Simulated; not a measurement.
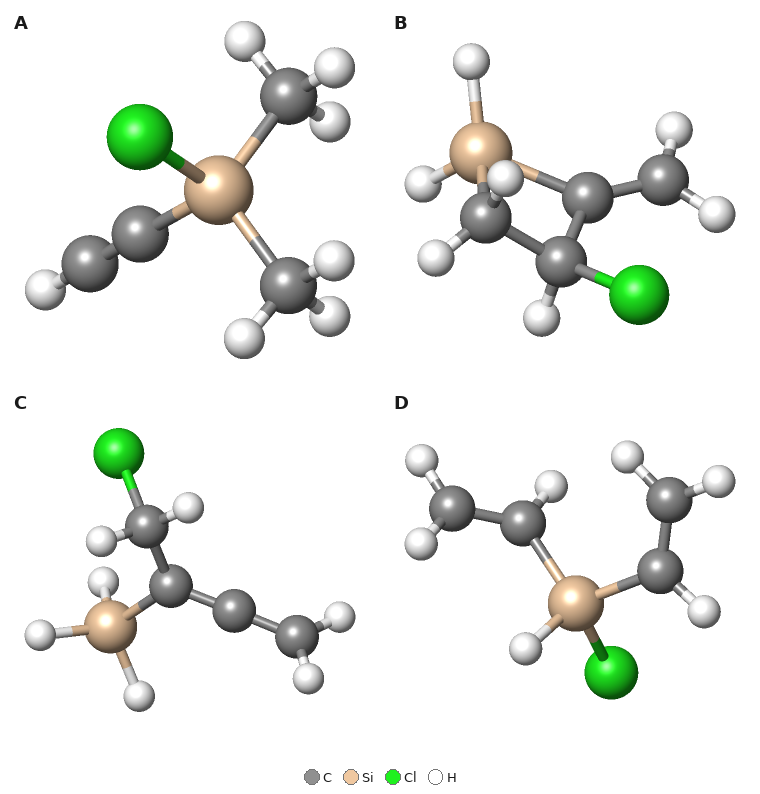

Source: calculation with the program.

```xyz
13
charge 0, multiplicity 1
C    -2.4024   -0.5402    0.1634
C    -1.1577   -0.1754    0.0781
C     0.0961    0.1677   -0.0191
Si    1.3688   -1.1606   -0.3838
C     0.5096    1.5985    0.1451
Cl    1.6983    1.7860    1.4748
H    -2.8277   -0.8575    1.1099
H    -3.0498   -0.5373   -0.7072
H     2.3202   -0.6406   -1.4027
H     0.6621   -2.3536   -0.9102
H     2.1304   -1.5310    0.8346
H    -0.3375    2.2394    0.3814
H     1.0102    1.9697   -0.7495
```

> Which panel shows the molecule in this file?

C. The file holds C4H7ClSi, `C=C=C([SiH3])CCl`.

Run times: 4 timed runs behind this took 2 to 19 s of wall time each, on 2 threads of AMD EPYC 7R13, plus one NVIDIA H100 GPU for 3 of the runs. Shared hosts and GPUs; development build.
